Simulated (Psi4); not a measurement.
## Energy and gradient calculation of CH2AlN

System: CH2AlN.
Method: PBE/def2-TZVPP, RKS (Psi4 1.11).

The geometry comes from this level: PBE0-D4/def2-TZVP.

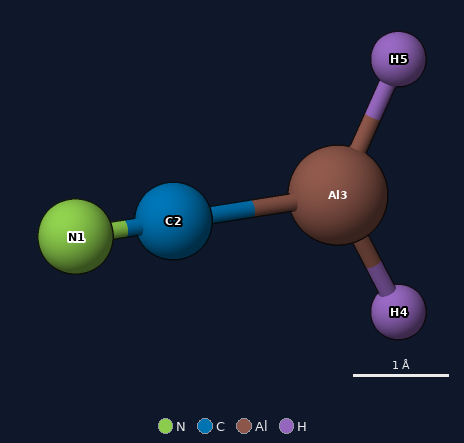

The input geometry (ball-and-stick view, seen at a tilt; atoms are numbered from 1 in the order of the input). Sticks mark near contacts. Bond lengths as drawn: Al–C 1.94 Å, Al–H 1.57 Å and C–N 1.15 Å.

The input (ch2aln.py):
```python
import psi4

psi4.set_memory('1600 MB')
psi4.set_num_threads(1)
psi4.set_output_file('ch2aln.out', False)

geom = psi4.geometry("""
0 1
N      1.382300    -1.346000     1.394200
C      0.714200    -0.698000     0.711800
Al    -0.407200     0.390000    -0.434600
H     -1.629700    -0.322900    -1.120200
H     -0.009700     1.903200    -0.592600
symmetry c1
""")

options = {'basis': 'def2-TZVPP', 'scf_type': 'df', 'scf_initial_accelerator': 'none'}
psi4.set_options(options)

e_tot = psi4.gradient('pbe', molecule=geom)
print('gradient / Eh bohr^-1')
print(e_tot.np.round(6))
```

Command:
```bash
python ch2aln.py
```

Log:
```
Psi4 1.11 release

gradient() will perform analytic gradient computation.

   => Loading Basis Set <=

    Name: DEF2-TZVPP
    Role: ORBITAL
    Keyword: BASIS

         ---------------------------------------------------------
                                   SCF
                              RKS Reference
                        1 Threads,   1525 MiB Core
         ---------------------------------------------------------

  ==> Geometry <==

    Molecular point group: c1
    Full point group: C1

    Geometry (in Angstrom), charge = 0, multiplicity = 1:

       Center              X                  Y                   Z               Mass
    ------------   -----------------  -----------------  -----------------  -----------------
         N            1.104342448041    -1.071298190028     1.128522969997    14.003074004430
         C            0.436242448041    -0.423298190028     0.446122969997    12.000000000000
         AL          -0.685157551959     0.664701809972    -0.700277030003    26.981538530000
         H           -1.907657551959    -0.048198190028    -1.385877030003     1.007825032230
         H           -0.287657551959     2.177901809972    -0.858277030003     1.007825032230

  Running in c1 symmetry.

  Rotational constants: A =      4.25710  B =      0.16386  C =      0.15779 [cm^-1]
  Rotational constants: A = 127624.57772  B =   4912.52526  C =   4730.44117 [MHz]
  Nuclear repulsion =   69.014155576228063

  Charge       = 0
  Multiplicity = 1
  Electrons    = 28
  Nalpha       = 14
  Nbeta        = 14

  ==> Algorithm <==

  SCF Algorithm Type is DF.
  DIIS enabled.
  MOM disabled.
  Fractional occupation disabled.
  Guess Type is SAD.
  Energy threshold   = 1.00e-08
  Density threshold  = 1.00e-08
  Integral threshold = 1.00e-12

  ==> Primary Basis <==

  Basis Set: DEF2-TZVPP
    Blend: DEF2-TZVPP
    Number of shells: 48
    Number of basis functions: 132
    Number of Cartesian functions: 150
    Spherical Harmonics?: true
    Max angular momentum: 3

  ==> DFT Potential <==

   => LibXC <=

    Version 7.1.2

   => Composite Functional: PBE <=

    PBE GGA Exchange-Correlation Functional

    Deriv               =              1
    GGA                 =           TRUE
    Meta                =          FALSE

    Exchange Hybrid     =          FALSE
    MP2 Hybrid          =          FALSE

   => Exchange Functionals <=

    1.0000     XC_GGA_X_PBE

   => Correlation Functionals <=

    1.0000     XC_GGA_C_PBE

   => LibXC Density Thresholds  <==

    XC_GGA_C_PBE:  1.00E-12
    XC_GGA_X_PBE:  1.00E-15

   => Molecular Quadrature <=

    Radial Scheme          =       TREUTLER
    Pruning Scheme         =           NONE
    Nuclear Scheme         =       TREUTLER

    Blocking Scheme        =         OCTREE
    BS radius alpha        =              1
    Pruning alpha          =              1
    Radial Points          =             75
    Spherical Points       =            302
    Total Points           =         109473
    Total Blocks           =            870
    Max Points             =            256
    Max Functions          =            130
    Weights Tolerance      =       1.00E-15

   => Loading Basis Set <=

    Name: (DEF2-TZVPP AUX)
    Role: JKFIT
    Keyword: DF_BASIS_SCF

  ==> Integral Setup <==

  DFHelper Memory: AOs need 0.044 GiB; user supplied 0.800 GiB.
  SCF_SUBTYPE=INCORE selected. In-core MEM_DF algorithm will be used.
  Using in-core AOs.

  ==> MemDFJK: Density-Fitted J/K Matrices <==

    J tasked:                   Yes
    K tasked:                    No
    wK tasked:                   No
    Memory [MiB]:               819
    Algorithm:                 Core
    Schwarz Cutoff:           1E-12
    Mask sparsity (%):       3.8223
    Fitting Condition:        1E-10

   => Auxiliary Basis Set <=

  Basis Set: (DEF2-TZVPP AUX)
    Blend: DEF2-UNIVERSAL-JKFIT
    Number of shells: 100
    Number of basis functions: 316
    Number of Cartesian functions: 377
    Spherical Harmonics?: true
    Max angular momentum: 4

  Cached 100.0% of DFT collocation blocks in 0.317 [GiB].

  Minimum eigenvalue in the overlap matrix is 4.9659212641E-04.
  Reciprocal condition number of the overlap matrix is 8.9246791612E-05.
    Using symmetric orthogonalization.

  ==> Pre-Iterations <==

  SCF Guess: Superposition of Atomic Densities via on-the-fly atomic UHF (no occupation information).

   -------------------------
    Irrep   Nso     Nmo
   -------------------------
     A        132     132
   -------------------------
    Total     132     132
   -------------------------

  ==> Iterations <==

                           Total Energy        Delta E     RMS |[F,P]|

   @DF-RKS iter SAD:  -335.56183043220733   -3.35562e+02   0.00000e+00
   @DF-RKS iter   1:  -336.02168359802982   -4.59853e-01   5.20019e-03 DIIS
   @DF-RKS iter   2:  -335.25091587155703    7.70768e-01   9.62106e-03 DIIS
   @DF-RKS iter   3:  -336.10950808902834   -8.58592e-01   4.06623e-03 DIIS
   @DF-RKS iter   4:  -336.22786380991312   -1.18356e-01   1.75488e-03 DIIS
   @DF-RKS iter   5:  -336.25125634126539   -2.33925e-02   3.21552e-04 DIIS
   @DF-RKS iter   6:  -336.25195176703164   -6.95426e-04   9.42510e-05 DIIS
   @DF-RKS iter   7:  -336.25203374856443   -8.19815e-05   8.50439e-06 DIIS
   @DF-RKS iter   8:  -336.25203436473674   -6.16172e-07   1.27706e-06 DIIS
   @DF-RKS iter   9:  -336.25203437907095   -1.43342e-08   2.39351e-07 DIIS
   @DF-RKS iter  10:  -336.25203437954599   -4.75040e-10   2.64868e-08 DIIS
   @DF-RKS iter  11:  -336.25203437955270   -6.70752e-12   7.46178e-09 DIIS
  Energy and wave function converged.

  ==> Post-Iterations <==

   Electrons on quadrature grid:
      Ntotal   =   28.0000015090 ; deviation = 1.509e-06

    Orbital Energies [Eh]
    ---------------------

    Doubly Occupied:

       1A    -55.410221     2A    -13.990032     3A     -9.900276
       4A     -3.970588     5A     -2.579326     6A     -2.570049
       7A     -2.567834     8A     -0.826343     9A     -0.465873
      10A     -0.357593    11A     -0.322514    12A     -0.319725
      13A     -0.304233    14A     -0.292119

    Virtual:

      15A     -0.123327    16A     -0.044828    17A     -0.013249
      18A     -0.005873    19A     -0.002886    20A      0.053601
      21A      0.085743    22A      0.095029    23A      0.115169
      24A      0.155181    25A      0.163635    26A      0.193024
      27A      0.209214    28A      0.236217    29A      0.242603
      30A      0.275474    31A      0.290347    32A      0.307534
      33A      0.310995    34A      0.384337    35A      0.397422
      36A      0.409269    37A      0.458968    38A      0.473781
      39A      0.523893    40A      0.588636    41A      0.607672
      42A      0.629511    43A      0.634668    44A      0.646559
      45A      0.667127    46A      0.667237    47A      0.693035
      48A      0.741941    49A      0.745372    50A      0.806259
      51A      0.812783    52A      0.835078    53A      0.900618
      54A      0.917490    55A      1.019061    56A      1.029381
      57A      1.045156    58A      1.127649    59A      1.177440
      60A      1.193675    61A      1.207881    62A      1.239772
      63A      1.309311    64A      1.320956    65A      1.384090
      66A      1.394079    67A      1.403047    68A      1.490294
      69A      1.613108    70A      1.666559    71A      1.777579
      72A      1.811965    73A      1.829506    74A      2.068768
      75A      2.194780    76A      2.288905    77A      2.343463
      78A      2.355697    79A      2.484740    80A      2.575800
      81A      2.583420    82A      2.669691    83A      2.714420
      84A      2.748234    85A      2.906492    86A      2.913774
      87A      2.927455    88A      2.942596    89A      2.949508
      90A      3.087927    91A      3.092245    92A      3.135723
      93A      3.171150    94A      3.187623    95A      3.189929
      96A      3.238634    97A      3.242657    98A      3.257222
      99A      3.281416   100A      3.364846   101A      3.409951
     102A      3.445213   103A      3.490225   104A      3.559752
     105A      3.595326   106A      3.741232   107A      3.823327
     108A      3.843845   109A      3.864664   110A      3.869586
     111A      3.871639   112A      3.903631   113A      4.044286
     114A      4.149567   115A      4.310489   116A      4.364293
     117A      4.377206   118A      4.459219   119A      4.494746
     120A      4.498306   121A      4.839682   122A      4.872095
     123A      5.301511   124A      5.361495   125A      5.414858
     126A      5.698004   127A      8.478936   128A      8.974433
     129A      9.316759   130A      9.368902   131A     22.428197
     132A     31.668422

    Final Occupation by Irrep:
              A
    DOCC [    14 ]
    NA   [    14 ]
    NB   [    14 ]

  @DF-RKS Final Energy:  -336.25203437955270

   => Energetics <=

    Nuclear Repulsion Energy =             69.0141555762280632
    One-Electron Energy =                -600.4234551266426934
    Two-Electron Energy =                 226.5496975281594700
    DFT Exchange-Correlation Energy =     -31.3924323572975226
    Empirical Dispersion Energy =           0.0000000000000000
    VV10 Nonlocal Energy =                  0.0000000000000000
    Total Energy =                       -336.2520343795526969

Computation Completed

Properties will be evaluated at   0.000000,   0.000000,   0.000000 [a0]

Properties computed using the SCF density matrix

 Multipole Moments:

 ------------------------------------------------------------------------------------
     Multipole            Electronic (a.u.)      Nuclear  (a.u.)        Total (a.u.)
 ------------------------------------------------------------------------------------

 L = 1.  Multiply by 2.5417464519 to convert [e a0] to [Debye]
 Dipole X            :          0.6816561           -1.4258200           -0.7441639
 Dipole Y            :         -0.6611855            1.3831863            0.7220008
 Dipole Z            :          0.6973191           -1.4576532           -0.7603341
 Magnitude           :                                                    1.2857578

 ------------------------------------------------------------------------------------

	total time  =          7 seconds =       0.12 minutes

         ------------------------------------------------------------
                                   SCF GRAD
         ------------------------------------------------------------

  ==> Geometry <==

    Molecular point group: c1
    Full point group: C1

    Geometry (in Angstrom), charge = 0, multiplicity = 1:

       Center              X                  Y                   Z               Mass
    ------------   -----------------  -----------------  -----------------  -----------------
         N            1.104342448041    -1.071298190028     1.128522969997    14.003074004430
         C            0.436242448041    -0.423298190028     0.446122969997    12.000000000000
         AL          -0.685157551959     0.664701809972    -0.700277030003    26.981538530000
         H           -1.907657551959    -0.048198190028    -1.385877030003     1.007825032230
         H           -0.287657551959     2.177901809972    -0.858277030003     1.007825032230

  Nuclear repulsion =   69.014155576228063

  ==> Basis Set <==

  Basis Set: DEF2-TZVPP
    Blend: DEF2-TZVPP
    Number of shells: 48
    Number of basis functions: 132
    Number of Cartesian functions: 150
    Spherical Harmonics?: true
    Max angular momentum: 3

  ==> DFJKGrad: Density-Fitted SCF Gradients <==

    Gradient:                    1
    J tasked:                  Yes
    K tasked:                   No
    wK tasked:                  No
    Integrals threads:           1
    Memory [MiB]:             1144
    Schwarz Cutoff:          1E-12
    Fitting Condition:       1E-10

   => Auxiliary Basis Set <=

  Basis Set: (DEF2-TZVPP AUX)
    Blend: DEF2-UNIVERSAL-JKFIT
    Number of shells: 100
    Number of basis functions: 316
    Number of Cartesian functions: 377
    Spherical Harmonics?: true
    Max angular momentum: 4

  ==> DFT Potential <==

   => LibXC <=

    Version 7.1.2

   => Composite Functional: PBE <=

    PBE GGA Exchange-Correlation Functional

    Deriv               =              1
    GGA                 =           TRUE
    Meta                =          FALSE

    Exchange Hybrid     =          FALSE
    MP2 Hybrid          =          FALSE

   => Exchange Functionals <=

    1.0000     XC_GGA_X_PBE

   => Correlation Functionals <=

    1.0000     XC_GGA_C_PBE

   => LibXC Density Thresholds  <==

    XC_GGA_C_PBE:  1.00E-12
    XC_GGA_X_PBE:  1.00E-15

   => Molecular Quadrature <=

    Radial Scheme          =       TREUTLER
    Pruning Scheme         =           NONE
    Nuclear Scheme         =       TREUTLER

    Blocking Scheme        =         OCTREE
    BS radius alpha        =              1
    Pruning alpha          =              1
    Radial Points          =             75
    Spherical Points       =            302
    Total Points           =         109473
    Total Blocks           =            870
    Max Points             =            256
    Max Functions          =            130
    Weights Tolerance      =       1.00E-15

  -Total Gradient:
     Atom            X                  Y                   Z
    ------   -----------------  -----------------  -----------------
       1       -0.017422450837     0.016901552021    -0.017801780356
       2        0.016217424385    -0.015738951411     0.016573568930
       3       -0.000193217241     0.000198176646    -0.000198780777
       4        0.001950065363     0.001051752858     0.001116971930
       5       -0.000564826381    -0.002399911684     0.000296694617

	total time  =          2 seconds =       0.03 minutes
```

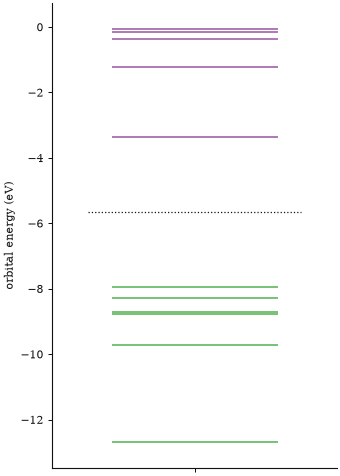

Orbital energies near the frontier; the dotted line parts filled from empty levels, and levels within 0.02 eV of each other stand side by side. Highest filled −7.95 eV, lowest empty −3.36 eV, 4.59 eV apart.

Key numbers:

```tsv
quantity	value
outcome	converged
total energy	−336.252034 hartree
basis functions	132
largest force	1.548 eV/Å
HOMO	−7.95 eV
LUMO	−3.36 eV
dipole moment	3.27 D
hardware	1 thread of AMD EPYC (Zen 3), 64 GiB of memory available, shared host
wall time	11 s
peak memory	0.55 GiB
```
